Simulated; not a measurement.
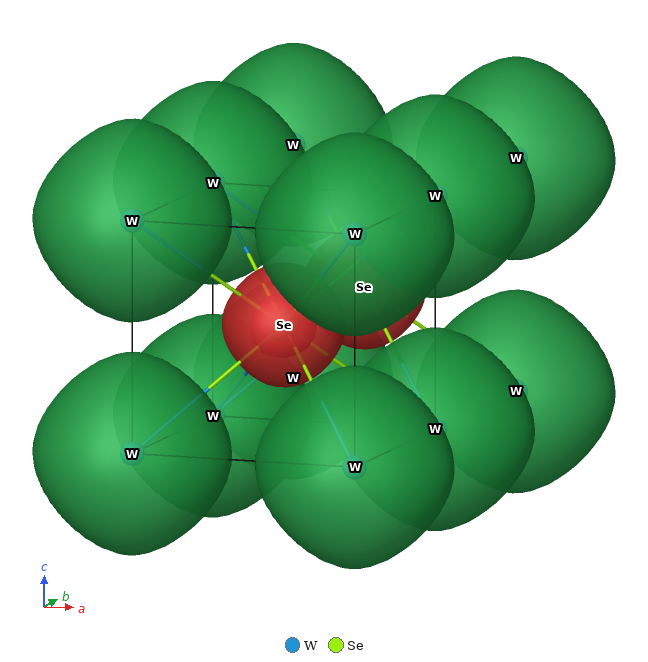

WSe. Isosurfaces of the spin density at +0.08 (green) and −0.08 e/Å³ (red), seen slightly off an axis. Sticks mark near contacts.

Space group Pm-3m; started from the CsCl (B2) prototype, which need not be the ambient phase; computed pressure about −6 GPa in this cell; Hubbard U of 6.2 eV on W d only; spin-polarised.

Theory: DFT r2SCAN+U, scalar-relativistic, plane waves, PAW.

In a PAW calculation such maps are meaningful between the atoms, not at the nuclei.

```cif
data_structure
_symmetry_space_group_name_H-M 'P 1'
_symmetry_Int_Tables_number 1
_cell_length_a 3.6513
_cell_length_b 3.6513
_cell_length_c 3.6513
_cell_angle_alpha 90.000
_cell_angle_beta 90.000
_cell_angle_gamma 90.000
_cell_volume 48.68
loop_
_atom_site_label
_atom_site_type_symbol
_atom_site_fract_x
_atom_site_fract_y
_atom_site_fract_z
_atom_site_occupancy
W1 W 0.00000 0.00000 0.00000 1
Se1 Se 0.50000 0.50000 0.50000 1
```

> Which atoms carry the moments, and with what signs?

The largest spin moments sit on W: +3.8 μB in one cell of 2 atoms, with smaller moments on other sites: Se (up to −0.57 μB): parallel moments on the main sites in this solution. The cell of the calculation (2 atoms) carries 4.0 μB of net spin moment.

The r2SCAN+U single point behind this (2 atoms in its input) took 64 s of wall time on one thread of Intel Xeon at 2.5 GHz (Skylake/Cascade Lake), with a peak memory of 0.63 GiB. Command: `dft run input.yaml --threads 1 --pin off --max-ram 2560MiB --backend cpu --events-out ev --progress --plain --runs-dir out`. The host was shared, so the time is rough. The program was a development build.
